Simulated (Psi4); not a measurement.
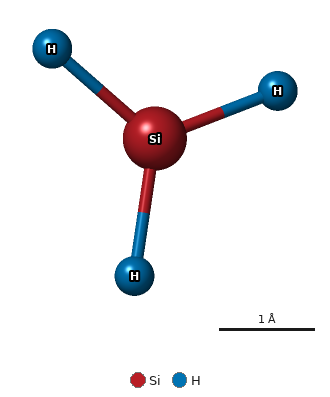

*The starting structure (ball-and-stick view, seen at a tilt).*

**SiH$_{3}$ (charge +1): geometry relaxation (part 1 of 3)**

SiH$_{3}$, charge +1, SMILES [SiH3+], computed with PBE0/def2-SVP, RKS, dispersion D4 (Psi4 1.11).

The geometry comes from this level: PBE0-D4/def2-TZVP.

The program's output:
```
gradient() will perform analytic gradient computation.

   => Loading Basis Set <=

    Name: DEF2-SVP
    Role: ORBITAL
    Keyword: BASIS

   => PBE0-D4(BJ,EEQ)ATM: Empirical Dispersion <=

        a1 =       0.400856
        a2 =       5.029288
       alp =      16.000000
        s6 =       1.000000
        s8 =       1.200655
        s9 =       1.000000
        ga =       3.000000
        gc =       2.000000
        wf =       6.000000

         ---------------------------------------------------------
                                   SCF
                              RKS Reference
                        1 Threads,   1525 MiB Core
         ---------------------------------------------------------

  ==> Geometry <==

    Molecular point group: c1
    Full point group: C1

    Geometry (in Angstrom), charge = 1, multiplicity = 1:

       Center              X                  Y                   Z               Mass
    ------------   -----------------  -----------------  -----------------  -----------------
         SI           0.000000000000     0.000003251006     0.000000000000    27.976926534650
         H            0.686900000000     0.675403251006     1.113000000000     1.007825032230
         H           -0.118400000000    -1.467196748994    -0.009900000000     1.007825032230
         H           -0.568500000000     0.791703251006    -1.103100000000     1.007825032230

  Running in c1 symmetry.

  Rotational constants: A =      5.14663  B =      5.14616  C =      2.57320 [cm^-1]
  Rotational constants: A = 154292.22853  B = 154278.01600  C =  77142.56097 [MHz]
  Nuclear repulsion =   15.721450087033412

  Charge       = 1
  Multiplicity = 1
  Electrons    = 16
  Nalpha       = 8
  Nbeta        = 8

  ==> Algorithm <==

  SCF Algorithm Type is DF.
  DIIS enabled.
  MOM disabled.
  Fractional occupation disabled.
  Guess Type is SAD.
  Energy threshold   = 1.00e-08
  Density threshold  = 1.00e-08
  Integral threshold = 1.00e-12

  ==> Primary Basis <==

  Basis Set: DEF2-SVP
    Blend: DEF2-SVP
    Number of shells: 17
    Number of basis functions: 33
    Number of Cartesian functions: 34
    Spherical Harmonics?: true
    Max angular momentum: 2

  ==> DFT Potential <==

   => LibXC <=

    Version 7.1.2

   => Composite Functional: PBE0-D4BJEEQATM <=

    PBE0-d4bjeeqatm Hyb-GGA Exchange-Correlation Functional

    Deriv               =              1
    GGA                 =           TRUE
    Meta                =          FALSE

    Exchange Hybrid     =           TRUE
    MP2 Hybrid          =          FALSE

   => Exchange Functionals <=

    0.7500   Perdew, Burke & Ernzerhof

   => Exact (HF) Exchange <=

    0.2500               HF

   => Correlation Functionals <=

    1.0000   Perdew, Burke & Ernzerhof

   => LibXC Density Thresholds  <==

    XC_HYB_GGA_XC_PBEH:  1.00E-15

   => Molecular Quadrature <=

    Radial Scheme          =       TREUTLER
    Pruning Scheme         =           NONE
    Nuclear Scheme         =       TREUTLER

    Blocking Scheme        =         OCTREE
    BS radius alpha        =              1
    Pruning alpha          =              1
    Radial Points          =             75
    Spherical Points       =            302
    Total Points           =          87344
    Total Blocks           =            710
    Max Points             =            256
    Max Functions          =             33
    Weights Tolerance      =       1.00E-15

   => Loading Basis Set <=

    Name: (DEF2-SVP AUX)
    Role: JKFIT
    Keyword: DF_BASIS_SCF

  ==> Integral Setup <==

  DFHelper Memory: AOs need 0.002 GiB; user supplied 1.038 GiB.
  SCF_SUBTYPE=INCORE selected. In-core MEM_DF algorithm will be used.
  Using in-core AOs.

  ==> MemDFJK: Density-Fitted J/K Matrices <==

    J tasked:                   Yes
    K tasked:                   Yes
    wK tasked:                   No
    Memory [MiB]:              1062
    Algorithm:                 Core
    Schwarz Cutoff:           1E-12
    Mask sparsity (%):       0.0000
    Fitting Condition:        1E-10

   => Auxiliary Basis Set <=

  Basis Set: (DEF2-SVP AUX)
    Blend: DEF2-UNIVERSAL-JKFIT
    Number of shells: 56
    Number of basis functions: 182
    Number of Cartesian functions: 215
    Spherical Harmonics?: true
    Max angular momentum: 4

  Cached 100.0% of DFT collocation blocks in 0.080 [GiB].

  Minimum eigenvalue in the overlap matrix is 2.8695198989E-02.
  Reciprocal condition number of the overlap matrix is 7.6235941446E-03.
    Using symmetric orthogonalization.

  ==> Pre-Iterations <==

  SCF Guess: Superposition of Atomic Densities via on-the-fly atomic UHF (no occupation information).

   -------------------------
    Irrep   Nso     Nmo
   -------------------------
     A         33      33
   -------------------------
    Total      33      33
   -------------------------

  ==> Iterations <==

                           Total Energy        Delta E     RMS |[F,P]|

   @DF-RKS iter SAD:  -290.66104828939132   -2.90661e+02   0.00000e+00
   @DF-RKS iter   1:  -290.70181062082742   -4.07623e-02   2.14947e-03 ADIIS/DIIS
   @DF-RKS iter   2:  -290.70473217575670   -2.92155e-03   6.60460e-04 ADIIS/DIIS
   @DF-RKS iter   3:  -290.70509674179806   -3.64566e-04   1.56871e-04 ADIIS/DIIS
   @DF-RKS iter   4:  -290.70511350443348   -1.67626e-05   5.32652e-06 DIIS
   @DF-RKS iter   5:  -290.70511353878601   -3.43525e-08   3.42014e-07 DIIS
   @DF-RKS iter   6:  -290.70511353897490   -1.88891e-10   1.35912e-08 DIIS
   @DF-RKS iter   7:  -290.70511353897507   -1.70530e-13   2.24537e-09 DIIS
  Energy and wave function converged.

  ==> Post-Iterations <==

   Electrons on quadrature grid:
      Ntotal   =   15.9999997024 ; deviation = -2.976e-07

    Orbital Energies [Eh]
    ---------------------

    Doubly Occupied:

       1A    -66.583975     2A     -5.675819     3A     -4.020657
       4A     -4.008098     5A     -4.008098     6A     -0.832923
       7A     -0.651094     8A     -0.651085

    Virtual:

       9A     -0.378038    10A     -0.216893    11A     -0.177891
      12A     -0.177875    13A     -0.062599    14A      0.075933
      15A      0.075938    16A      0.142094    17A      0.142097
      18A      0.162309    19A      0.260995    20A      0.289809
      21A      0.289821    22A      0.445041    23A      0.592291
      24A      0.592329    25A      1.097247    26A      1.237556
      27A      1.314815    28A      1.314835    29A      1.430791
      30A      1.430831    31A      1.699379    32A      1.974108
      33A      1.974134

    Final Occupation by Irrep:
              A
    DOCC [     8 ]
    NA   [     8 ]
    NB   [     8 ]

  @DF-RKS Final Energy:  -290.70511353897507

   => Energetics <=

    Nuclear Repulsion Energy =             15.7214500870334124
    One-Electron Energy =                -428.4376671948161288
    Two-Electron Energy =                 138.3104478151162482
    DFT Exchange-Correlation Energy =     -16.2988106978592171
    Empirical Dispersion Energy =          -0.0005335484494033
    VV10 Nonlocal Energy =                  0.0000000000000000
    Total Energy =                       -290.7051135389751266

Computation Completed

Properties will be evaluated at   0.000000,   0.000000,   0.000000 [a0]

Properties computed using the SCF density matrix

 Multipole Moments:

 ------------------------------------------------------------------------------------
     Multipole            Electronic (a.u.)      Nuclear  (a.u.)        Total (a.u.)
 ------------------------------------------------------------------------------------

 L = 1.  Multiply by 2.5417464519 to convert [e a0] to [Debye]
 Dipole X            :         -0.0000019            0.0000000           -0.0000019
 Dipole Y            :          0.0001222           -0.0000845            0.0000377
 Dipole Z            :         -0.0000048           -0.0000000           -0.0000048
 Magnitude           :                                                    0.0000380

 ------------------------------------------------------------------------------------

	total time  =          2 seconds =       0.03 minutes

         ------------------------------------------------------------
                                   SCF GRAD
         ------------------------------------------------------------

  ==> Geometry <==

    Molecular point group: c1
    Full point group: C1

    Geometry (in Angstrom), charge = 1, multiplicity = 1:

       Center              X                  Y                   Z               Mass
    ------------   -----------------  -----------------  -----------------  -----------------
         SI           0.000000000000     0.000003251006     0.000000000000    27.976926534650
         H            0.686900000000     0.675403251006     1.113000000000     1.007825032230
         H           -0.118400000000    -1.467196748994    -0.009900000000     1.007825032230
         H           -0.568500000000     0.791703251006    -1.103100000000     1.007825032230

  Nuclear repulsion =   15.721450087033412

  ==> Basis Set <==

  Basis Set: DEF2-SVP
    Blend: DEF2-SVP
    Number of shells: 17
    Number of basis functions: 33
    Number of Cartesian functions: 34
    Spherical Harmonics?: true
    Max angular momentum: 2

  ==> DFJKGrad: Density-Fitted SCF Gradients <==

    Gradient:                    1
    J tasked:                  Yes
    K tasked:                  Yes
    wK tasked:                  No
    Integrals threads:           1
    Memory [MiB]:             1144
    Schwarz Cutoff:          1E-12
    Fitting Condition:       1E-10

   => Auxiliary Basis Set <=

  Basis Set: (DEF2-SVP AUX)
    Blend: DEF2-UNIVERSAL-JKFIT
    Number of shells: 56
    Number of basis functions: 182
    Number of Cartesian functions: 215
    Spherical Harmonics?: true
    Max angular momentum: 4

   => Molecular Quadrature <=

    Radial Scheme          =       TREUTLER
    Pruning Scheme         =           NONE
    Nuclear Scheme         =       TREUTLER

    Blocking Scheme        =         OCTREE
    BS radius alpha        =              1
    Pruning alpha          =              1
    Radial Points          =             75
    Spherical Points       =            302
    Total Points           =          87344
    Total Blocks           =            710
    Max Points             =            256
    Max Functions          =             33
    Weights Tolerance      =       1.00E-15

  -Total Gradient:
     Atom            X                  Y                   Z
    ------   -----------------  -----------------  -----------------
       1        0.000002311562     0.000005353689     0.000003926258
       2       -0.001232530956    -0.001217121400    -0.001996601241
       3        0.000212803346     0.002630997131     0.000018400271
       4        0.001017405560    -0.001421393011     0.001974547708

	total time  =          0 seconds =       0.00 minutes

    			-----------------------------------------

    			 OPTKING 3.0: for geometry optimizations

    			        with contributions from

    			-----------------------------------------

	                            ===> Fragment 1 <==

	 Z (Atomic Numbers)          Masses                          Geom
	      14.000000            27.976927          0.00000000  0.00000614  0.00000000
	       1.000000             1.007825          1.29805288  1.27632717  2.10326518
	       1.000000             1.007825         -0.22374357 -2.77260003 -0.01870829
	       1.000000             1.007825         -1.07430930  1.49610232 -2.08455689

	 - Coordinate -           - BOHR/RAD -       - ANG/DEG -
	 R(1,2)           =         2.781665           1.471994
	 R(1,3)           =         2.781682           1.472003
	 R(1,4)           =         2.781694           1.472009
	 B(2,1,3)         =         2.094344         119.997099
	 B(2,1,4)         =         2.094472         120.004416
	 B(3,1,4)         =         2.094369         119.998484
	 O(2,1,3,4)       =         0.000005           0.000259
	 O(3,1,2,4)       =        -0.000005          -0.000259
	 O(4,1,2,3)       =         0.000005           0.000259

	        --- Internal Coordinate Step in ANG or DEG, aJ/ANG or AJ/DEG ---
	-------------------------------------------------------------------------------
	           Coordinate      Previous         Force          Change          New
	           ----------      --------        ------          ------        ------
	               R(1,2)       1.47199        0.02178        0.00770       1.47969
	               R(1,3)       1.47200        0.02175        0.00769       1.47969
	               R(1,4)       1.47201        0.02172        0.00768       1.47969
	             B(2,1,3)     119.99710        0.00000        0.00168     119.99878
	             B(2,1,4)     120.00442       -0.00000       -0.00250     120.00191
	             B(3,1,4)     119.99848        0.00000        0.00083     119.99931
	           O(2,1,3,4)       0.00026       -0.00000       -0.00487      -0.00461
	           O(3,1,2,4)      -0.00026        0.00000        0.00487       0.00461
	           O(4,1,2,3)       0.00026       -0.00000       -0.00487      -0.00461
	-------------------------------------------------------------------------------

	                                 ==> Convergence Check <==

	Measures of convergence in internal coordinates in au.

	Criteria marked as inactive (o), active & met (*), and active & unmet ( ).
```

Time and hardware: the Psi4 run behind this (4 atoms in its input) took 5.7 s of wall time on one thread of Intel Xeon 6975P-C (Granite Rapids). The host was shared with other jobs.
